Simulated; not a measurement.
**GeCl$_{3}$: single-point calculation**

GeCl$_{3}$, multiplicity 2, computed with r2SCAN/def2-SVP, UKS.

The geometry was optimised with B3LYP/def2-SVP.

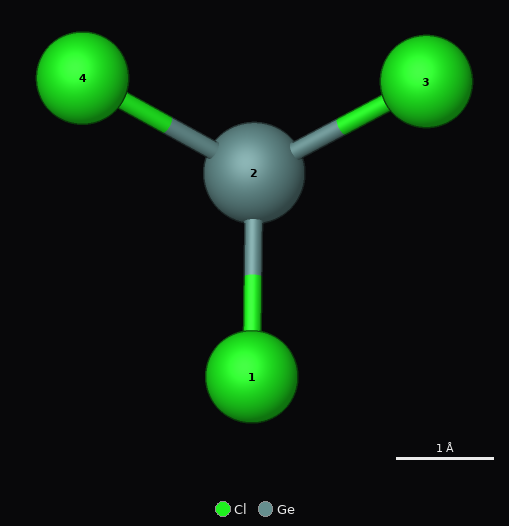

*The structure (ball-and-stick view, seen on its broad side; atoms are numbered from 1 in the order of the input). Sticks mark near contacts.*

## Input
```yaml
crystal:
  periodic: [false, false, false]
  atoms:
    - symbol: Cl
      position_ang: [-1.023901, -0.086183, 1.918430]
    - symbol: Ge
      position_ang: [-0.024489, -0.009746, -0.027893]
    - symbol: Cl
      position_ang: [1.674849, -1.389670, 0.000246]
    - symbol: Cl
      position_ang: [0.724941, 2.021269, -0.353563]
basis:
  gaussian: {orbitals: def2-SVP}
magnetization: {spin_polarized: true, initial_magnetization: 1}
hamiltonian: {xc: {name: r2SCAN}}
```

Launched with:
```bash
dft run in.yaml --threads 1 --pin off --max-ram 3480MiB --events-out events.jsonl --progress --plain --runs-dir runs
```

## The program's output
```
Functional definition: r2SCAN
  name "r2SCAN"
  parameter k0 = 0.174
  parameter k1 = 0.065
  parameter a1 = 4.9479
  exchange = r2scan_x(k0 = k0, k1 = k1, a1 = a1)
  correlation = r2scan_c
936 factors; their error is unknown
mean field evaluation 1: about -94066.8486 eV, gradient 1.4e1 eV
mean field evaluation 2: about -94065.1554 eV, gradient 2.4e1 eV
mean field evaluation 4: about -94067.6897 eV, gradient 4.5e-1 eV
mean field evaluation 8: about -94067.6224 eV, gradient 3.1e-2 eV
mean field evaluation 16: about -94067.6224 eV, gradient 1.6e-5 eV
mean field -94067.62242959 eV, -3456.9213629627 hartree, gradient 1.6e-5 eV, S^2 0.753753; 0 other end points of the search recorded, 0 dependent functions left out
reference -94067.62243686 eV, -3456.9213632299 hartree; 42, 41 occupied and 44, 45 virtual orbitals, 936 factors
Total energy: -94067.62243686 eV, -3456.9213632299 hartree
```

## Key numbers

| quantity | value |
| --- | --- |
| outcome | converged |
| total energy | −3456.921363 hartree |
| basis functions | 86 |
| ⟨S²⟩ | 0.754 |
| SCF solution under orbital rotations | stable |
| hardware | 1 thread of Intel Xeon @ 2.50GHz (Skylake/Cascade Lake), 32 GiB of memory available, shared host |
| wall time | 11 s |
| peak memory | 0.2 GiB |
